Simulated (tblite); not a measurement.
**Geometry relaxation of C$_{5}$H$_{9}$NSi (part 1 of 2)**

C$_{5}$H$_{9}$NSi, computed with GFN2-xTB geometry optimisation, gas phase (tblite 0.8.0).

It belongs to a series of runs on one base structure; here: constitutional isomer.

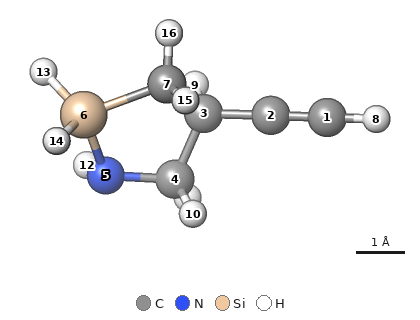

The starting structure (ball-and-stick view, seen at a tilt; atoms are numbered from 1 in the order of the input).

## Summary

```json
{"quantity": "outcome", "value": "converged"}
{"quantity": "total energy", "value": "−541.3312 eV"}
{"quantity": "hardware", "value": "1 CPU thread, shared host"}
{"quantity": "wall time", "value": "0.61 s"}
{"quantity": "peak memory", "value": "0.18 GiB"}
```

## Input file
```
{"job": {"kind": "relax", "xc": "GFN2-xTB", "basis": "xTB"}, "charge": 0, "multiplicity": 1}
C      3.141100    -0.446400     0.493700
C      1.993600    -0.326300     0.106200
C      0.619300    -0.195500    -0.348900
C     -0.338900    -1.204700     0.319400
N     -1.734000    -0.759600     0.115400
Si    -1.832500     0.967500    -0.080700
C      0.048300     1.221000    -0.062100
H      4.145100    -0.538000     0.835900
H      0.587500    -0.367700    -1.437000
H     -0.151300    -1.265100     1.412700
H     -0.196200    -2.223600    -0.075600
H     -2.076400    -1.171000    -0.758700
H     -2.428900     1.222800    -1.397300
H     -2.513400     1.565900     1.081500
H      0.352500     1.580900     0.934300
H      0.376600     1.948700    -0.791400
```

The first line tells a small driver script what to run in tblite; the rest is the geometry in Å.

Launched with:
```bash
OMP_NUM_THREADS=1 python <driver script> task.json out
```

## Output
```
step      E/eV     max force
  0    -541.04243    1.805
  1    -541.02120    4.454
  2    -541.10455    0.656
  3    -541.11960    0.473
  4    -541.15034    0.562
  5    -541.16748    0.515
  6    -541.18431    0.344
  7    -541.19892    0.319
  8    -541.21007    0.225
  9    -541.21591    0.172
 10    -541.22056    0.173
 11    -541.22555    0.225
 12    -541.23055    0.192
 13    -541.23490    0.174
 14    -541.23831    0.133
 15    -541.24117    0.124
 16    -541.24366    0.103
 17    -541.24555    0.081
 18    -541.24681    0.075
 19    -541.24787    0.095
 20    -541.24900    0.098
 21    -541.24963    0.261
 22    -541.25110    0.099
 23    -541.25242    0.082
 24    -541.25559    0.126
 25    -541.25778    0.412
 26    -541.26151    0.194
 27    -541.26863    0.276
 28    -541.27268    1.115
 29    -541.27137    0.912
 30    -541.28929    0.271
 31    -541.29677    0.364
 32    -541.30557    0.727
 33    -541.31649    0.301
 34    -541.32246    0.191
 35    -541.32547    0.129
 36    -541.32718    0.064
 37    -541.32788    0.055
 38    -541.32855    0.083
 39    -541.32912    0.067
 40    -541.32960    0.104
 41    -541.32995    0.044
 42    -541.33021    0.035
 43    -541.33041    0.033
 44    -541.33052    0.035
 45    -541.33061    0.032
 46    -541.33070    0.026
 47    -541.33078    0.022
 48    -541.33085    0.018
 49    -541.33091    0.014
 50    -541.33095    0.014
 51    -541.33099    0.014
 52    -541.33102    0.014
 53    -541.33105    0.014
 54    -541.33109    0.013
 55    -541.33113    0.014
 56    -541.33117    0.012
 57    -541.33120    0.008
```

## Trajectory as extended XYZ (Å, eV, eV/Å), 30 of the 58 frames kept, from step=0 to step=57
```
16
Properties=species:S:1:pos:R:3:forces:R:3 step=0 energy=-541.04243
C     3.1411   -0.4464    0.4937   -1.4980   0.1810  -0.4800
C     1.9936   -0.3263    0.1062    1.6830  -0.2760   0.5920
C     0.6193   -0.1955   -0.3489    0.0660   0.4490   0.1450
C    -0.3389   -1.2047    0.3194   -0.3620  -0.0710   0.3710
N    -1.7340   -0.7596    0.1154    0.4430  -0.5890  -0.7970
Si   -1.8325    0.9675   -0.0807   -0.0990   0.0140   0.2720
C     0.0483    1.2210   -0.0621    0.0440  -0.1300   0.3580
H     4.1451   -0.5380    0.8359   -0.5640   0.0580  -0.1970
H     0.5875   -0.3677   -1.4370    0.0230   0.0390   0.1540
H    -0.1513   -1.2651    1.4127   -0.0940   0.2410  -0.4910
H    -0.1962   -2.2236   -0.0756   -0.0720   0.3330   0.0450
H    -2.0764   -1.1710   -0.7587   -0.0010  -0.2290   0.6430
H    -2.4289    1.2228   -1.3973   -0.0540   0.2330   0.1110
H    -2.5134    1.5659    1.0815    0.0840  -0.0900  -0.2590
H     0.3525    1.5809    0.9343    0.1070  -0.2200  -0.3750
H     0.3766    1.9487   -0.7914    0.2960   0.0580  -0.0910
16
Properties=species:S:1:pos:R:3:forces:R:3 step=2 energy=-541.10455
C     3.1354   -0.4451    0.4925   -0.3220   0.0530  -0.0820
C     2.0027   -0.3297    0.1100   -0.0850  -0.0380   0.0160
C     0.6235   -0.1857   -0.3439    0.0720   0.0030   0.1610
C    -0.3464   -1.2057    0.3265    0.0820   0.1100  -0.2430
N    -1.7229   -0.7713    0.0982    0.2710   0.2590   0.0570
Si   -1.8345    0.9665   -0.0745    0.0540  -0.2820   0.0190
C     0.0496    1.2183   -0.0550    0.0100   0.0730  -0.1730
H     4.1281   -0.5364    0.8299   -0.1310   0.0070  -0.0520
H     0.5883   -0.3666   -1.4326    0.0380   0.0710   0.2160
H    -0.1537   -1.2589    1.4018   -0.0790   0.2000  -0.0060
H    -0.1978   -2.2155   -0.0745    0.0050   0.1500   0.0160
H    -2.0775   -1.1786   -0.7452   -0.2300  -0.6010  -0.1280
H    -2.4302    1.2288   -1.3941   -0.0300   0.2050   0.1670
H    -2.5116    1.5638    1.0754   -0.0110  -0.0300  -0.0840
H     0.3556    1.5757    0.9261    0.1990  -0.0710   0.0140
H     0.3838    1.9495   -0.7930    0.1580  -0.1110   0.1020
16
Properties=species:S:1:pos:R:3:forces:R:3 step=4 energy=-541.15034
C     3.1227   -0.4420    0.4906   -0.2830   0.0400  -0.0660
C     1.9909   -0.3327    0.1101    0.2230  -0.0070   0.1560
C     0.6281   -0.1805   -0.3334   -0.2770   0.0160  -0.1890
C    -0.3416   -1.1972    0.3172    0.1410   0.0720   0.1000
N    -1.7058   -0.7675    0.0835   -0.2810  -0.2880  -0.3920
Si   -1.8315    0.9510   -0.0717    0.0540   0.1980  -0.1510
C     0.0514    1.2207   -0.0596    0.0380  -0.0280   0.1750
H     4.1100   -0.5351    0.8231    0.1090  -0.0200   0.0260
H     0.5918   -0.3610   -1.4159    0.0400   0.0390  -0.0370
H    -0.1605   -1.2417    1.3954   -0.0460   0.1400   0.0380
H    -0.1976   -2.2028   -0.0739    0.1090  -0.0730  -0.0660
H    -2.0911   -1.2209   -0.7381   -0.0260  -0.2480   0.3330
H    -2.4330    1.2465   -1.3803   -0.0300   0.1630   0.1260
H    -2.5116    1.5604    1.0668   -0.0210  -0.0410   0.0000
H     0.3709    1.5683    0.9223    0.1040  -0.0060   0.0190
H     0.3994    1.9435   -0.7884    0.1460   0.0420  -0.0710
16
Properties=species:S:1:pos:R:3:forces:R:3 step=6 energy=-541.18431
C     3.1074   -0.4378    0.4897    0.1960  -0.0140   0.0900
C     1.9782   -0.3347    0.1149   -0.0330   0.0630   0.0510
C     0.6211   -0.1737   -0.3305   -0.0630  -0.0220  -0.1580
C    -0.3337   -1.1873    0.3114   -0.1840  -0.1260   0.0950
N    -1.6997   -0.7747    0.0518   -0.2180  -0.0630  -0.1080
Si   -1.8256    0.9441   -0.0766    0.0120   0.1630  -0.1010
C     0.0558    1.2234   -0.0564    0.0500   0.0520   0.1050
H     4.0951   -0.5347    0.8167    0.1490  -0.0250   0.0480
H     0.5974   -0.3530   -1.4041   -0.0130   0.0040  -0.3440
H    -0.1704   -1.2148    1.3915   -0.0230   0.0670   0.0830
H    -0.1896   -2.1929   -0.0762    0.2030  -0.1290  -0.0120
H    -2.1097   -1.2839   -0.7167   -0.0610  -0.1600   0.1750
H    -2.4385    1.2758   -1.3597   -0.0690   0.1560  -0.0600
H    -2.5126    1.5540    1.0577   -0.0050  -0.0620   0.0560
H     0.3933    1.5604    0.9206    0.0260   0.0610   0.1080
H     0.4238    1.9387   -0.7865    0.0310   0.0340  -0.0290
16
Properties=species:S:1:pos:R:3:forces:R:3 step=8 energy=-541.21007
C     3.1015   -0.4346    0.4931    0.1860  -0.0250   0.0750
C     1.9695   -0.3326    0.1234   -0.0080   0.0280  -0.0380
C     0.6129   -0.1709   -0.3378    0.1630  -0.0770  -0.0210
C    -0.3397   -1.1868    0.3095   -0.1450  -0.0570  -0.0720
N    -1.7062   -0.7803    0.0214    0.0570   0.1310   0.0910
Si   -1.8200    0.9461   -0.0872   -0.0560  -0.0470  -0.0080
C     0.0630    1.2297   -0.0494    0.0280  -0.0140  -0.0520
H     4.0934   -0.5362    0.8149    0.0400  -0.0050   0.0350
H     0.6009   -0.3455   -1.4167   -0.0460   0.0160  -0.1670
H    -0.1811   -1.1872    1.3939   -0.0570  -0.0200  -0.0410
H    -0.1686   -2.1926   -0.0776    0.1140  -0.0320   0.1200
H    -2.1321   -1.3512   -0.6890   -0.1220  -0.0170   0.0780
H    -2.4484    1.3129   -1.3471   -0.0680   0.1400  -0.1630
H    -2.5136    1.5437    1.0539    0.0320  -0.0840   0.0490
H     0.4145    1.5581    0.9274   -0.0540   0.0420   0.0500
H     0.4462    1.9363   -0.7851   -0.0620   0.0220   0.0640
16
Properties=species:S:1:pos:R:3:forces:R:3 step=10 energy=-541.22056
C     3.1062   -0.4347    0.4973   -0.0250  -0.0100  -0.0030
C     1.9727   -0.3306    0.1259    0.1030  -0.0420  -0.0610
C     0.6160   -0.1747   -0.3448    0.0630  -0.0040   0.0080
C    -0.3476   -1.1897    0.3063    0.1370   0.0600  -0.0750
N    -1.7097   -0.7780    0.0141    0.0900   0.0240   0.0210
Si   -1.8213    0.9480   -0.0939   -0.0370  -0.0300  -0.0600
C     0.0670    1.2297   -0.0478   -0.0270  -0.0820  -0.0390
H     4.0991   -0.5373    0.8179    0.0110   0.0060   0.0380
H     0.5993   -0.3421   -1.4322   -0.0090   0.0210   0.0890
H    -0.1882   -1.1797    1.3929   -0.0610  -0.0270  -0.0970
H    -0.1539   -2.1967   -0.0712   -0.0140   0.0090   0.1130
H    -2.1465   -1.3722   -0.6719   -0.1240   0.0710   0.0980
H    -2.4556    1.3338   -1.3527   -0.0030   0.0880  -0.0550
H    -2.5121    1.5348    1.0567    0.0370  -0.0810   0.0210
H     0.4173    1.5603    0.9328   -0.0870  -0.0310  -0.0590
H     0.4496    1.9380   -0.7819   -0.0540   0.0260   0.0600
16
Properties=species:S:1:pos:R:3:forces:R:3 step=12 energy=-541.23055
C     3.1133   -0.4363    0.5022   -0.0970  -0.0020  -0.0390
C     1.9822   -0.3318    0.1216    0.0930  -0.0580  -0.0650
C     0.6251   -0.1783   -0.3506   -0.0800   0.0800  -0.0030
C    -0.3455   -1.1889    0.2985    0.1830   0.0540   0.0240
N    -1.7058   -0.7737    0.0108    0.0060  -0.0930  -0.1330
Si   -1.8257    0.9480   -0.1045    0.0310   0.0390  -0.0850
C     0.0679    1.2235   -0.0497   -0.0720  -0.0120   0.0040
H     4.1057   -0.5379    0.8242    0.0150   0.0070   0.0420
H     0.5970   -0.3380   -1.4407    0.0540   0.0010   0.1500
H    -0.1985   -1.1768    1.3845    0.0180   0.0220  -0.0020
H    -0.1422   -2.2006   -0.0561   -0.0770  -0.0200  -0.0130
H    -2.1686   -1.3805   -0.6489   -0.0570   0.0990   0.1420
H    -2.4619    1.3581   -1.3640    0.0620   0.0210   0.0750
H    -2.5074    1.5201    1.0615    0.0300  -0.0660  -0.0240
H     0.4105    1.5599    0.9330   -0.0910  -0.0900  -0.0720
H     0.4463    1.9421   -0.7741   -0.0200   0.0190  -0.0010
16
Properties=species:S:1:pos:R:3:forces:R:3 step=14 energy=-541.23831
C     3.1158   -0.4376    0.5052    0.0000  -0.0080  -0.0150
C     1.9892   -0.3359    0.1131   -0.0060   0.0080  -0.0370
C     0.6302   -0.1757   -0.3530   -0.0520   0.0250   0.0000
C    -0.3359   -1.1852    0.2914   -0.0370  -0.0360   0.0750
N    -1.6973   -0.7723   -0.0023   -0.0070  -0.0030  -0.1330
Si   -1.8269    0.9463   -0.1175    0.0380   0.0200  -0.0160
C     0.0650    1.2195   -0.0526   -0.0320   0.0570  -0.0070
H     4.1077   -0.5376    0.8305   -0.0010   0.0000   0.0290
H     0.5993   -0.3335   -1.4384    0.0590  -0.0230  -0.0070
H    -0.2070   -1.1683    1.3774    0.0900   0.0420   0.0870
H    -0.1356   -2.2028   -0.0446   -0.0460  -0.0290  -0.0940
H    -2.1948   -1.3933   -0.6198   -0.0030   0.0380   0.1090
H    -2.4643    1.3849   -1.3663    0.0680  -0.0120   0.0690
H    -2.5014    1.5023    1.0619    0.0180  -0.0450  -0.0410
H     0.4026    1.5526    0.9296   -0.0800  -0.0600   0.0360
H     0.4459    1.9455   -0.7670   -0.0080   0.0260  -0.0540
16
Properties=species:S:1:pos:R:3:forces:R:3 step=16 energy=-541.24366
C     3.1155   -0.4385    0.5065    0.0390  -0.0080  -0.0010
C     1.9921   -0.3380    0.1055   -0.0420   0.0590   0.0210
C     0.6305   -0.1719   -0.3544    0.0330  -0.0640  -0.0100
C    -0.3322   -1.1843    0.2897   -0.0930  -0.0290   0.0160
N    -1.6893   -0.7704   -0.0245    0.0350   0.0680  -0.0360
Si   -1.8245    0.9449   -0.1285    0.0050  -0.0050   0.0450
C     0.0622    1.2211   -0.0553    0.0460   0.0090  -0.0220
H     4.1070   -0.5376    0.8364   -0.0280  -0.0050   0.0080
H     0.6055   -0.3305   -1.4375    0.0130  -0.0320  -0.0820
H    -0.2086   -1.1547    1.3777    0.0700  -0.0030   0.0360
H    -0.1319   -2.2045   -0.0427   -0.0250   0.0210  -0.0580
H    -2.2184   -1.4121   -0.5880    0.0020  -0.0160   0.0640
H    -2.4627    1.4094   -1.3611    0.0320  -0.0150  -0.0210
H    -2.4961    1.4847    1.0582   -0.0080  -0.0090  -0.0050
H     0.3945    1.5424    0.9305   -0.0660   0.0020   0.0790
H     0.4488    1.9491   -0.7649   -0.0130   0.0250  -0.0340
16
Properties=species:S:1:pos:R:3:forces:R:3 step=18 energy=-541.24681
C     3.1170   -0.4398    0.5070   -0.0150   0.0010  -0.0150
C     1.9950   -0.3361    0.1014   -0.0130   0.0410   0.0610
C     0.6326   -0.1731   -0.3577    0.0260  -0.0260  -0.0290
C    -0.3334   -1.1851    0.2892    0.0320   0.0320  -0.0390
N    -1.6820   -0.7656   -0.0435    0.0250   0.0220   0.0070
Si   -1.8226    0.9452   -0.1357    0.0040   0.0220   0.0250
C     0.0628    1.2216   -0.0582    0.0390  -0.0420   0.0020
H     4.1066   -0.5380    0.8426   -0.0250  -0.0050   0.0000
H     0.6108   -0.3306   -1.4428   -0.0110  -0.0330  -0.0210
H    -0.2058   -1.1458    1.3793    0.0200  -0.0440  -0.0500
H    -0.1304   -2.2055   -0.0437   -0.0350   0.0410  -0.0170
H    -2.2374   -1.4249   -0.5572    0.0010  -0.0300   0.0610
H    -2.4594    1.4279   -1.3602    0.0150  -0.0240  -0.0470
H    -2.4923    1.4697    1.0563   -0.0360   0.0320   0.0320
H     0.3821    1.5349    0.9357   -0.0310   0.0170   0.0110
H     0.4488    1.9541   -0.7648    0.0020  -0.0040   0.0180
16
Properties=species:S:1:pos:R:3:forces:R:3 step=20 energy=-541.24900
C     3.1183   -0.4410    0.5062   -0.0300   0.0080  -0.0080
C     1.9963   -0.3313    0.1024    0.0080  -0.0060   0.0380
C     0.6362   -0.1758   -0.3621   -0.0250   0.0590  -0.0220
C    -0.3323   -1.1840    0.2866    0.0790   0.0350  -0.0460
N    -1.6751   -0.7602   -0.0551    0.0110   0.0180   0.0330
Si   -1.8212    0.9478   -0.1382   -0.0050   0.0290  -0.0170
C     0.0653    1.2191   -0.0607   -0.0410  -0.0100   0.0250
H     4.1051   -0.5387    0.8476    0.0070  -0.0030   0.0070
H     0.6140   -0.3343   -1.4485    0.0000  -0.0180   0.0340
H    -0.2003   -1.1451    1.3773   -0.0080  -0.0430  -0.0710
H    -0.1338   -2.2037   -0.0469   -0.0130  -0.0050  -0.0230
H    -2.2487   -1.4303   -0.5312   -0.0210  -0.0520   0.0530
H    -2.4544    1.4358   -1.3641    0.0150  -0.0330  -0.0210
H    -2.4925    1.4623    1.0578   -0.0350   0.0510   0.0230
H     0.3684    1.5307    0.9403    0.0290  -0.0020  -0.0540
H     0.4471    1.9577   -0.7637    0.0300  -0.0270   0.0490
16
Properties=species:S:1:pos:R:3:forces:R:3 step=22 energy=-541.25110
C     3.1179   -0.4413    0.5051    0.0010   0.0080   0.0160
C     1.9951   -0.3268    0.1066    0.0090  -0.0290  -0.0170
C     0.6386   -0.1754   -0.3662   -0.0410   0.0700   0.0100
C    -0.3283   -1.1811    0.2813    0.0070  -0.0200  -0.0210
N    -1.6694   -0.7559   -0.0633   -0.0330  -0.0170  -0.0010
Si   -1.8203    0.9510   -0.1394   -0.0430   0.0070  -0.0210
C     0.0661    1.2167   -0.0616   -0.0880   0.0440   0.0130
H     4.1024   -0.5394    0.8510    0.0320  -0.0030   0.0160
H     0.6163   -0.3386   -1.4516    0.0210   0.0150   0.0310
H    -0.1958   -1.1470    1.3713   -0.0070  -0.0280  -0.0340
H    -0.1377   -2.2010   -0.0518    0.0270  -0.0460  -0.0500
H    -2.2565   -1.4386   -0.5070    0.0050   0.0100   0.0880
H    -2.4495    1.4393   -1.3682    0.0130  -0.0330  -0.0010
H    -2.4955    1.4607    1.0599   -0.0110   0.0480  -0.0210
H     0.3605    1.5277    0.9418    0.0690  -0.0150  -0.0450
H     0.4484    1.9585   -0.7602    0.0390  -0.0120   0.0360
16
Properties=species:S:1:pos:R:3:forces:R:3 step=24 energy=-541.25559
C     3.1173   -0.4409    0.5056    0.0280   0.0100   0.0400
C     1.9936   -0.3224    0.1109    0.0020   0.0000  -0.0520
C     0.6393   -0.1683   -0.3712    0.0010  -0.0730   0.0360
C    -0.3225   -1.1786    0.2694   -0.1050  -0.0680   0.0110
N    -1.6625   -0.7511   -0.0798    0.0020   0.0060  -0.0210
Si   -1.8238    0.9550   -0.1438   -0.0590  -0.0750   0.0370
C     0.0595    1.2177   -0.0625    0.0200   0.0230  -0.0070
H     4.1002   -0.5409    0.8582   -0.0020  -0.0020   0.0010
H     0.6229   -0.3425   -1.4539    0.0260   0.0860  -0.0090
H    -0.1903   -1.1504    1.3582   -0.0030  -0.0290   0.0360
H    -0.1394   -2.2004   -0.0644    0.0650  -0.0150  -0.0740
H    -2.2715   -1.4551   -0.4549   -0.0250   0.0480   0.0920
H    -2.4411    1.4462   -1.3744   -0.0250  -0.0180  -0.0310
H    -2.5007    1.4611    1.0601    0.0080   0.0430  -0.0700
H     0.3556    1.5206    0.9405    0.0600   0.0050   0.0430
H     0.4560    1.9590   -0.7503    0.0060   0.0590  -0.0330
16
Properties=species:S:1:pos:R:3:forces:R:3 step=26 energy=-541.26151
C     3.1180   -0.4397    0.5090   -0.0240   0.0170   0.0340
C     1.9945   -0.3181    0.1120    0.0050   0.0240  -0.0330
C     0.6393   -0.1618   -0.3761    0.0530  -0.1760   0.0340
C    -0.3206   -1.1802    0.2550   -0.0520  -0.0400   0.0300
N    -1.6553   -0.7465   -0.1034   -0.0140  -0.1010  -0.0710
Si   -1.8320    0.9568   -0.1499    0.0250  -0.0770   0.0510
C     0.0502    1.2211   -0.0639    0.1840  -0.0620  -0.0080
H     4.0995   -0.5430    0.8689   -0.0540   0.0040  -0.0260
H     0.6335   -0.3418   -1.4578    0.0050   0.1390  -0.0230
H    -0.1844   -1.1558    1.3436   -0.0310  -0.0590   0.0590
H    -0.1363   -2.2027   -0.0843    0.0540   0.0660  -0.0660
H    -2.2938   -1.4718   -0.3791   -0.0290   0.1270   0.1130
H    -2.4319    1.4561   -1.3842   -0.0600  -0.0230  -0.0430
H    -2.5062    1.4623    1.0561   -0.0060   0.0520  -0.0760
H     0.3523    1.5106    0.9405    0.0100   0.0300   0.0950
H     0.4656    1.9635   -0.7389   -0.0660   0.0810  -0.0690
16
Properties=species:S:1:pos:R:3:forces:R:3 step=28 energy=-541.27268
C     3.1202   -0.4358    0.5215   -0.1900   0.0280  -0.0100
C     2.0016   -0.3020    0.1102    0.0530  -0.1040   0.0680
C     0.6453   -0.1653   -0.3868    0.0290   0.1550  -0.0750
C    -0.3219   -1.1935    0.2218    0.3590   0.1010   0.0170
N    -1.6368   -0.7397   -0.1603   -0.6790  -0.8840  -0.0280
Si   -1.8500    0.9559   -0.1578    0.3880   0.1720  -0.1800
C     0.0445    1.2219   -0.0685    0.1550  -0.1170   0.1220
H     4.0948   -0.5484    0.8980   -0.0580   0.0340  -0.0490
H     0.6634   -0.3268   -1.4733   -0.0610   0.1230   0.0530
H    -0.1635   -1.1932    1.3129   -0.1700  -0.1120  -0.0460
H    -0.1290   -2.2043   -0.1551   -0.0140   0.0960   0.0110
H    -2.3517   -1.4754   -0.1641    0.4640   0.6740   0.0730
H    -2.4074    1.4602   -1.4230   -0.0530  -0.1150   0.1520
H    -2.5240    1.4793    1.0374   -0.0410   0.0540  -0.0600
H     0.3331    1.4882    0.9527   -0.0240   0.0110  -0.0630
H     0.4736    1.9877   -0.7179   -0.1610  -0.1160   0.0160
```

Hardware: one thread of Arm Neoverse N1. The machine was shared with other jobs.
